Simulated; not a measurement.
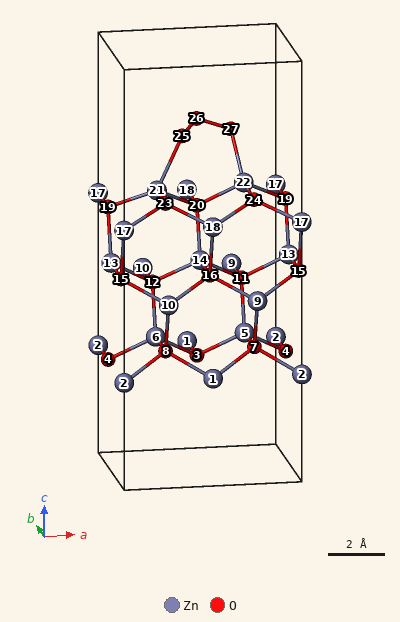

The input geometry (ball-and-stick view of the cell of the calculation, with the vacuum cut short, seen slightly off an axis; atoms are numbered from 1 in the order of the input). An atom can appear more than once, as a periodic image.

## Single-point calculation of Zn₄O₅ (part 1 of 2)

System: Zn₄O₅ (slab, 27 atoms in the cell).
Method: DFT PBE+D3(BJ), scalar-relativistic, plane waves, PAW, no spin polarisation.

The structure derives from an entry of the Crystallography Open Database. It belongs to a series of runs on one base structure; here: the whole at its places in the relaxed adsorbed structure. Figures and captions count atoms from 1; the log counts them from 0 in places.

Log:
```
Engine: dft, x86_64-unknown-linux-gnu
Pseudopotentials: kind: paw
Pseudopotential: Zn, paw, valence charge 12, recommended cutoff 420 eV (normal), Zn.paw
Pseudopotential: O, paw, valence charge 6, recommended cutoff 420 eV (normal), O.paw
Functional definition: PBE
  parameter kappa = 0.804
  parameter beta = 0.06672455060314922
  exchange = pbe_x(kappa = kappa, mu = beta*pi^2/3)
  correlation = pbe_c(beta = beta)
Crystal: 27 atoms, lattice volume = 840.940 Å³
Basis set: ecut = 420 eV, 16427 PW (Γ), exchange–correlation on 90×72×360 points (8 copies of the dense FFT grid, shifted against one another)
Bands: 144, of which v1, the nominal top of the filled ones, is band 117 counted from 1 (116 counted from 0)
Symmetry: 1 space group operations
Space group: P1 (ITA 1), of the structure as read, at distance tolerance 9.4e-5 Å
k-points: 5 of 9 (time reversal used)
Non-local potential: Zn, projectors of the file, l = 0: 2, l = 1: 2, l = 2: 3, l = 3: 1
Non-local potential: O, projectors of the file, l = 0: 2, l = 1: 2, l = 2: 1
PAW form: soft (Blöchl's): semilocal exchange-correlation on the pseudo side does not see the compensation charge
PAW one-centre angular grid: Zn, 590 points (default); XC on 64 Gauss nodes
PAW one-centre angular grid: O, 110 points (default); XC on 64 Gauss nodes
Initial density: superposition of atomic densities (neutral atoms: chi_scale 0, normalization atom), corrected by the library's trained network
Initial wavefunctions: pseudopotential atomic-orbital guess
Functional: x = pbe(κ = 0.804, μ = 0.2195149727645171), c = pbe(β = 0.06672455060314922)
SCF iter   1: F=—  HF=-48336.470044 eV  |F-HF|=—  |Δ(HF+E_count)|=         —  Δρ=1.01e-2  dr2=2.00e0  ethr=1.77e-3  p=-0.411 e·Å  D=-8.84e-2 V/Å  ΔV_dip=2.17 eV  dr2_dipole=5.94e-1  V_vac-E_F(+/−)=6.55/4.38 eV  ⟨swp⟩=7.4  Hψ=3258  notcnv=0  defer=74
efield: sawtooth ramp at fractional position 0.9827 (placed from the atoms, in the widest stretch of the axis that holds none; the zero of the levels goes with the place), width 0.0400; the density the first Hamiltonian is built on has a dipole p = -0.411 e·Å; the dipole correction subtracts the counter field D = -8.84e-2 V/Å, which shifts the + side's vacuum level by +2.17 eV against the − side's; the planar-averaged density in the ramp window peaks in size at 9.3e-6 e/Å³
preconditioner: auto → Resta (q_TF=auto, 2.204 Å⁻¹)  ε∞=3.7  [insulator: Δε(μ)=0.298 eV  Ē_g=11.829 eV  σ=0.050 eV  W_gap=1.00  n_scr=146 (ndim 8)  ℏωp=19.6 eV  f_vac=0.594  D(μ)=0.00/eV (n_scr^D=0)  ε∞_Penn≈3.7  vacuum switching on, ρ_ref=1.0e-2 e/Å³]
SCF iter   2: F=—  HF=-48338.411027 eV  |F-HF|=—  |Δ(HF+E_count)|=    1.94e0  Δρ=3.59e-2  dr2=4.00e1  ethr=8.56e-4  p=0.008 e·Å  D=1.64e-3 V/Å  ΔV_dip=-0.04 eV  dr2_dipole=1.65e1  V_vac-E_F(+/−)=5.42/5.46 eV  ⟨swp⟩=2.8  Hψ=1449  notcnv=0  defer=109  recentre
preconditioner: auto → LDOS  [metal: Δε(μ)=0.032 eV  Ē_g=11.661 eV  σ=0.050 eV  W_gap=0.35  n_scr=146 (ndim 8)  ℏωp=19.6 eV  f_vac=0.593  D(μ)=19.11/eV (n_scr^D=120)  β→1.0]
SCF iter   3: F=—  HF=-48336.341981 eV  |F-HF|=—  |Δ(HF+E_count)|=    2.07e0  Δρ=5.29e-3  dr2=7.04e-1  ethr=8.56e-4  p=-0.347 e·Å  D=-7.46e-2 V/Å  ΔV_dip=1.83 eV  dr2_dipole=2.94e-1  V_vac-E_F(+/−)=6.42/4.58 eV  ⟨swp⟩=2.0  Hψ=1369  notcnv=0  defer=108
SCF iter   4: F=—  HF=-48336.314260 eV  |F-HF|=—  |Δ(HF+E_count)|=   2.77e-2  Δρ=4.72e-3  dr2=4.18e-1  ethr=3.01e-4  p=-0.269 e·Å  D=-5.78e-2 V/Å  ΔV_dip=1.42 eV  dr2_dipole=2.95e-2  V_vac-E_F(+/−)=6.33/4.91 eV  ⟨swp⟩=2.4  Hψ=866  notcnv=0  defer=99
SCF iter   5: F=—  HF=-48336.299759 eV  |F-HF|=—  |Δ(HF+E_count)|=   1.45e-2  Δρ=2.80e-3  dr2=2.72e-1  ethr=1.79e-4  p=-0.278 e·Å  D=-5.99e-2 V/Å  ΔV_dip=1.47 eV  dr2_dipole=1.19e-1  V_vac-E_F(+/−)=6.33/4.85 eV  ⟨swp⟩=2.0  Hψ=647  notcnv=0  defer=99
SCF iter   6: F=—  HF=-48336.284285 eV  |F-HF|=—  |Δ(HF+E_count)|=   1.55e-2  Δρ=2.81e-3  dr2=1.31e-1  ethr=1.16e-4  p=-0.220 e·Å  D=-4.73e-2 V/Å  ΔV_dip=1.16 eV  dr2_dipole=1.14e-4  V_vac-E_F(+/−)=6.28/5.11 eV  ⟨swp⟩=2.0  Hψ=637  notcnv=0  defer=99
SCF iter   7: F=—  HF=-48336.279198 eV  |F-HF|=—  |Δ(HF+E_count)|=   5.09e-3  Δρ=1.69e-3  dr2=4.28e-2  ethr=5.61e-5  p=-0.202 e·Å  D=-4.35e-2 V/Å  ΔV_dip=1.07 eV  dr2_dipole=7.49e-3  V_vac-E_F(+/−)=6.27/5.20 eV  ⟨swp⟩=1.0  Hψ=830  notcnv=0  defer=100
SCF iter   8: F=—  HF=-48336.281628 eV  |F-HF|=—  |Δ(HF+E_count)|=   2.43e-3  Δρ=2.33e-3  dr2=1.71e-1  ethr=1.83e-5  p=-0.201 e·Å  D=-4.33e-2 V/Å  ΔV_dip=1.06 eV  dr2_dipole=6.90e-2  V_vac-E_F(+/−)=6.26/5.19 eV  ⟨swp⟩=2.0  Hψ=654  notcnv=0  defer=100  recentre
SCF iter   9: F=—  HF=-48336.279116 eV  |F-HF|=—  |Δ(HF+E_count)|=   2.51e-3  Δρ=1.19e-3  dr2=2.06e-2  ethr=1.83e-5  p=-0.204 e·Å  D=-4.40e-2 V/Å  ΔV_dip=1.08 eV  dr2_dipole=6.51e-4  V_vac-E_F(+/−)=6.26/5.18 eV  ⟨swp⟩=1.0  Hψ=616  notcnv=0  defer=100
SCF iter  10: F=—  HF=-48336.277789 eV  |F-HF|=—  |Δ(HF+E_count)|=   1.33e-3  Δρ=3.90e-4  dr2=1.65e-3  ethr=8.78e-6  p=-0.213 e·Å  D=-4.59e-2 V/Å  ΔV_dip=1.13 eV  dr2_dipole=1.27e-4  V_vac-E_F(+/−)=6.27/5.14 eV  ⟨swp⟩=1.0  Hψ=616  notcnv=0  defer=100
SCF iter  11: F=—  HF=-48336.278029 eV  |F-HF|=—  |Δ(HF+E_count)|=   2.40e-4  Δρ=2.97e-4  dr2=1.20e-3  ethr=7.05e-7  p=-0.211 e·Å  D=-4.54e-2 V/Å  ΔV_dip=1.12 eV  dr2_dipole=2.99e-4  V_vac-E_F(+/−)=6.27/5.15 eV  ⟨swp⟩=1.8  Hψ=843  notcnv=0  defer=100
SCF iter  12: F=—  HF=-48336.278116 eV  |F-HF|=—  |Δ(HF+E_count)|=   8.75e-5  Δρ=2.03e-4  dr2=7.09e-4  ethr=5.12e-7  p=-0.212 e·Å  D=-4.56e-2 V/Å  ΔV_dip=1.12 eV  dr2_dipole=2.36e-4  V_vac-E_F(+/−)=6.27/5.15 eV  ⟨swp⟩=1.2  Hψ=617  notcnv=0  defer=100
SCF iter  13: F=—  HF=-48336.278157 eV  |F-HF|=—  |Δ(HF+E_count)|=   4.11e-5  Δρ=1.34e-4  dr2=2.31e-4  ethr=3.03e-7  p=-0.213 e·Å  D=-4.58e-2 V/Å  ΔV_dip=1.13 eV  dr2_dipole=5.81e-5  V_vac-E_F(+/−)=6.27/5.15 eV  ⟨swp⟩=1.0  Hψ=616  notcnv=0  defer=100
SCF iter  14: F=—  HF=-48336.278185 eV  |F-HF|=—  |Δ(HF+E_count)|=   2.75e-5  Δρ=8.10e-5  dr2=4.55e-5  ethr=9.87e-8  p=-0.214 e·Å  D=-4.60e-2 V/Å  ΔV_dip=1.13 eV  dr2_dipole=4.39e-8  V_vac-E_F(+/−)=6.27/5.14 eV  ⟨swp⟩=1.0  Hψ=616  notcnv=0  defer=100
SCF iter  15: F=—  HF=-48336.278333 eV  |F-HF|=—  |Δ(HF+E_count)|=   1.49e-4  Δρ=7.07e-5  dr2=3.37e-5  ethr=1.95e-8  p=-0.214 e·Å  D=-4.60e-2 V/Å  ΔV_dip=1.13 eV  dr2_dipole=1.86e-7  V_vac-E_F(+/−)=6.27/5.14 eV  ⟨swp⟩=2.4  Hψ=1151  notcnv=0  defer=100
SCF iter  16: F=—  HF=-48336.278347 eV  |F-HF|=—  |Δ(HF+E_count)|=   1.40e-5  Δρ=5.50e-5  dr2=2.09e-5  ethr=1.44e-8  p=-0.214 e·Å  D=-4.60e-2 V/Å  ΔV_dip=1.13 eV  dr2_dipole=3.41e-7  V_vac-E_F(+/−)=6.27/5.14 eV  ⟨swp⟩=2.0  Hψ=702  notcnv=0  defer=100
SCF iter  17: F=—  HF=-48336.278361 eV  |F-HF|=—  |Δ(HF+E_count)|=   1.32e-5  Δρ=3.61e-5  dr2=9.96e-6  ethr=8.95e-9  p=-0.214 e·Å  D=-4.60e-2 V/Å  ΔV_dip=1.13 eV  dr2_dipole=1.97e-7  V_vac-E_F(+/−)=6.27/5.14 eV  ⟨swp⟩=2.0  Hψ=1062  notcnv=0  defer=100
SCF iter  18: F=—  HF=-48336.278372 eV  |F-HF|=—  |Δ(HF+E_count)|=   1.12e-5  Δρ=2.47e-5  dr2=4.42e-6  ethr=4.26e-9  p=-0.214 e·Å  D=-4.60e-2 V/Å  ΔV_dip=1.13 eV  dr2_dipole=8.89e-11  V_vac-E_F(+/−)=6.27/5.14 eV  ⟨swp⟩=2.4  Hψ=1111  notcnv=0  defer=100
SCF iter  19: F=—  HF=-48336.278380 eV  |F-HF|=—  |Δ(HF+E_count)|=   8.05e-6  Δρ=1.31e-5  dr2=1.23e-6  ethr=1.89e-9  p=-0.214 e·Å  D=-4.60e-2 V/Å  ΔV_dip=1.13 eV  dr2_dipole=3.85e-9  V_vac-E_F(+/−)=6.27/5.14 eV  ⟨swp⟩=2.0  Hψ=1178  notcnv=0  defer=100
SCF iter  20: F=—  HF=-48336.278381 eV  |F-HF|=—  |Δ(HF+E_count)|=   1.47e-6  Δρ=9.00e-6  dr2=5.58e-7  ethr=5.24e-10  p=-0.214 e·Å  D=-4.60e-2 V/Å  ΔV_dip=1.13 eV  dr2_dipole=3.27e-9  V_vac-E_F(+/−)=6.27/5.14 eV  ⟨swp⟩=2.0  Hψ=1173  notcnv=0  defer=100
SCF iter  21: F=—  HF=-48336.278382 eV  |F-HF|=—  |Δ(HF+E_count)|=   9.50e-7  Δρ=5.64e-6  dr2=2.31e-7  ethr=2.39e-10  p=-0.214 e·Å  D=-4.60e-2 V/Å  ΔV_dip=1.13 eV  dr2_dipole=5.75e-10  V_vac-E_F(+/−)=6.27/5.14 eV  ⟨swp⟩=2.0  Hψ=1055  notcnv=0  defer=100
SCF iter  22: F=-48336.278384 eV  HF=-48336.278383 eV  |F-HF|=7.28e-7  |Δ(HF+E_count)|=   7.73e-7  Δρ=2.74e-6  dr2=5.69e-8  ethr=4.27e-11  p=-0.214 e·Å  D=-4.60e-2 V/Å  ΔV_dip=1.13 eV  dr2_dipole=1.71e-10  V_vac-E_F(+/−)=6.27/5.14 eV  ⟨swp⟩=19.2  Hψ=4597  notcnv=0
SCF 1 converged in 22 iterations: F = -48336.278384 eV  dr2 = 5.69e-8
  greatest PAW one-centre occupation: 0.988 electrons in one spin orbital (limit 2), on the Zn atom at site 0 (counted from 0), in its partial waves of l = 2
```

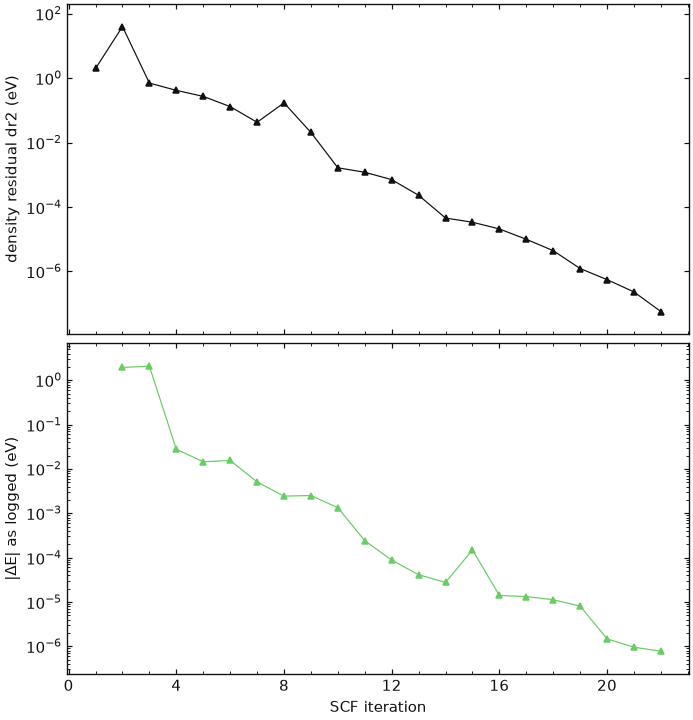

Convergence of the self-consistent field: density residual dr2 and size of the energy change against the SCF iteration. The residual falls unevenly and jumps up by a factor of two or more 2 times on the way down.

```
SCF converged after 22 iterations
Free energy (F): -48336.278384 eV
Harris-Foulkes:  -48336.278383 eV  (|F-HF|=7.28e-7)
Internal energy: -48336.265810 eV  (E = F + TS)
E sigma→0 (E₀):  -48336.272097 eV
Entropy (-TS):   -0.012573 eV (-0.466 meV/atom)
Fermi energy:    -1.029388 eV
Dipole field:    D = -0.045984 V/Å  (p = -0.213703 e·Å, saw-weighted, corrected)
Work function:   Φ+ = 6.2726 eV   Φ− = 5.1424 eV
Levels:          The Fermi level and band energies are counted from a zero that moves with the ramp; work functions are not
--- Per-component energies (eV) ---
  E_band       = -1596.890494
  E_kinetic    = 4172.298236
  E_local      = -260507.586398  (includes V_loc(G=0)·N_el)
  E_nonlocal   = 8146.649119
  E_hartree    = 126986.241887
  E_xc         = -2732.054609
  E_vxc        = -2008.875975  (∫ρ·V_xc dr)
  E_paw        = -24344.142153  (= ΣΔE_a)
  E_vpaw       = -5364.502552  (= ΣTr[D̂ρ^β])
  E_aug_tail   = 0.031715  (compensation charges beyond the density's cutoff)
  E_efield     = 0.004913  (sawtooth field / dipole correction)
  E_vefield    = -7.380986  (∫n·V_field dr)
  E_ewald      = 99946.585474
  E_disp       = -4.293995  (pairwise vdW)
  E_smearing   = -0.012573  (= −TS)
  E_closure    = 0.000000  (closes the sum)
  Σ components = -48336.278384   (vs F -48336.278384, Δ=0.00e0)
--- Forces (eV/Å), atoms counted from 1 ---
  atom   1  Zn    -0.00214174    -1.28664815     1.16955289
  atom   2  Zn     0.00136430    -1.28734264     1.17232576
  atom   3  O      0.00175031     0.69805974     0.10365066
  atom   4  O     -0.00030138     0.70029631     0.09615659
  atom   5  Zn     0.01872516     0.65059768    -0.66318511
  atom   6  Zn    -0.01911964     0.64958771    -0.65587382
  atom   7  O      0.00268447     0.06894873    -1.11446567
  atom   8  O     -0.00160486     0.07014600    -1.12080329
  atom   9  Zn     0.07945278    -0.17316334     0.27487234
  atom  10  Zn    -0.08590722    -0.18783533     0.28096564
  atom  11  O      0.15876979     0.05889042     0.21028841
  atom  12  O     -0.15278746     0.03911492     0.24354062
  atom  13  Zn    -0.00226329    -0.00015006    -0.00053328
  atom  14  Zn     0.00128589    -0.00012396    -0.00039442
  atom  15  O     -0.00321264    -0.00027438    -0.00084736
  atom  16  O      0.00314393    -0.00010446     0.00067733
  atom  17  Zn     0.00195912     0.00422083    -0.00283304
  atom  18  Zn    -0.00112449    -0.00004932     0.00075802
  atom  19  O      0.00101852    -0.00473963     0.00120311
  atom  20  O      0.00310179    -0.00217697     0.00203961
  atom  21  Zn    -0.00348209    -0.00770182    -0.00661814
  atom  22  Zn     0.00201799     0.00012535    -0.00330035
  atom  23  O      0.00301293     0.00806692     0.00525221
  atom  24  O     -0.00592289    -0.00139511     0.00225673
  atom  25  O      0.01572602     0.02121875     0.00906041
  atom  26  O     -0.03261288    -0.01466024     0.01047623
  atom  27  O      0.01632876    -0.00313034    -0.01428024
  max |Σ_I F_I| component: 2.22e-4 eV/Å
--- Band table (eV; the first three rows and the last of 5) ---
  k-point 0: bands = ["-27.6509", "-21.4213", "-19.1288", "-18.8307", "-18.8051", "-18.5265", "-18.4485", "-18.3038", "-18.2897", "-18.1741", "-17.7642", "-17.5708", "-17.3820", "-17.2083", "-14.8124", "-9.8079", "-8.7238", "-8.5989", "-7.4128", "-7.2431", "-7.2143", "-7.0749", "-6.9614", "-6.9555", "-6.9024", "-6.8719", "-6.8429", "-6.8144", "-6.7768", "-6.7577", "-6.7266", "-6.7068", "-6.6671", "-6.6563", "-6.6446", "-6.5869", "-6.5236", "-6.4742", "-6.4496", "-6.4330", "-6.3787", "-6.3412", "-6.3220", "-6.3038", "-6.2756", "-6.2678", "-6.2099", "-6.1897", "-6.1857", "-6.0565", "-6.0279", "-5.9844", "-5.9337", "-5.9218", "-5.8814", "-5.8376", "-5.8082", "-5.8005", "-5.7743", "-5.7075", "-5.6878", "-5.6772", "-5.6738", "-5.6499", "-5.6330", "-5.6176", "-5.5593", "-5.5155", "-5.4940", "-5.4907", "-5.3076", "-5.3027", "-5.2897", "-5.2521", "-5.2318", "-5.2189", "-5.2014", "-5.1717", "-5.1588", "-5.1234", "-4.9745", "-4.9552", "-4.8801", "-4.7875", "-4.6841", "-4.3175", "-4.2611", "-4.2246", "-4.0639", "-4.0016", "-3.9239", "-3.8891", "-3.7053", "-3.5785", "-3.4540", "-3.1791", "-3.0908", "-3.0571", "-2.9816", "-2.9060", "-2.6332", "-2.5189", "-2.4832", "-2.4329", "-2.1524", "-2.1296", "-2.0027", "-1.9624", "-1.6722", "-1.6511", "-1.6037", "-1.5720", "-1.4727", "-1.4156", "-1.1346", "-1.1018", "-0.9960", "-0.9281", "-0.0349", "1.3268", "2.4746", "2.8445", "3.9198", "4.1330", "4.5227", "4.6171", "4.7701", "4.8929", "5.0200", "5.0771", "5.4090", "5.5306", "5.8204", "6.2051", "6.2717", "6.4782", "6.4949", "6.6368", "6.7297", "6.7755", "6.9034", "7.0385", "7.1471", "7.2826"]
```

Timing: the PBE+D3(BJ) single point behind this (27 atoms in its input) took 16 s of wall time on 8 threads of Intel Xeon Platinum 8259CL (Skylake/Cascade Lake), with a peak memory of 2.8 GiB. Command: `dft run input.yaml --threads 8 --pin off --max-ram 20480MiB --backend cpu --events-out ev --progress --plain --runs-dir out`. The host was shared, and the program was a development build.
